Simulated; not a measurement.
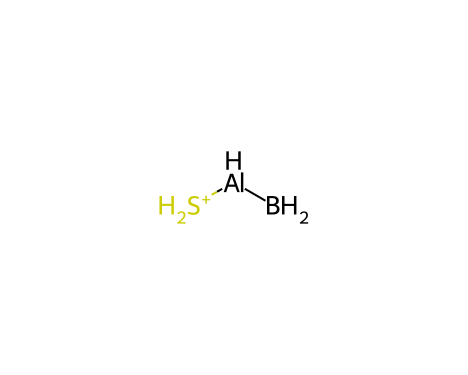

Structural formula above. State: charge +1, singlet. Computed geometry: PBE0-D4/def2-TZVP optimisation. No frequency run is at hand to confirm it as a minimum.

What does the molecule look like in three dimensions?

Formula AlBH₅S⁺. Its SMILES string is `[BH2][AlH][SH2+]`. Among its groups: B–H bond. This geometry has C1 symmetry. Coordination: 1 B trigonal planar; 1 Al trigonal planar; 1 S trigonal pyramidal.

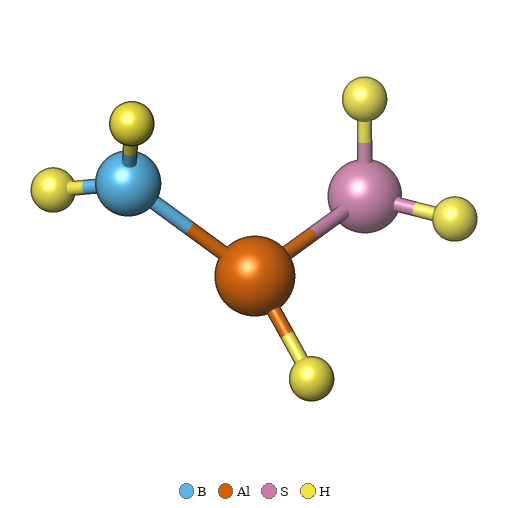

Run time: the PBE0-D4/def2-TZVP relaxation behind this (8 atoms in its input) took 63 s of wall time on 2 threads of Arm Neoverse V2. The host was shared with other jobs. The program was a development build.
